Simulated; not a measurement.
# States layer by layer in 1T-TiSSe bilayer

The density of states of 1T-TiSSe bilayer, projected onto the atoms of each layer (PBE-D4, 18 × 18 k-points in the plane). Symbols along the top name the layers, the dashed line is the Fermi level. The brightest or darkest 1 % of values share one colour.

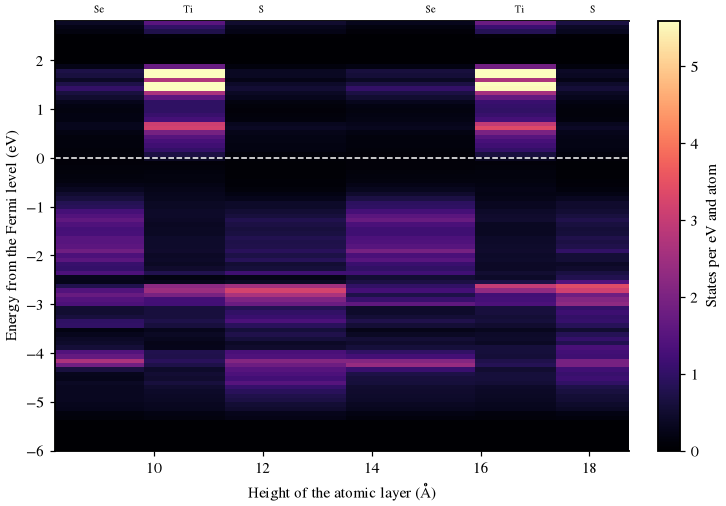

Within 1 eV of the Fermi level the Ti layers at 10.6 and 16.7 Å have the most states, 0.89 per eV and atom, and the S layer at 12.0 Å the fewest, 0.17. Only some of the empty bands were computed, so the map stops below the last of them and may lack states near its top. The sheet is a model: the run doesn't tell whether it can be made.

Cost of the run (SCF, bands and DOS, PBE-D4, TiSeS, 6 atoms, k-mesh 18×18×1, cutoff 420 eV): 27 s of wall time on 4 threads of Intel Xeon Platinum 8488C (Sapphire Rapids), shared host.
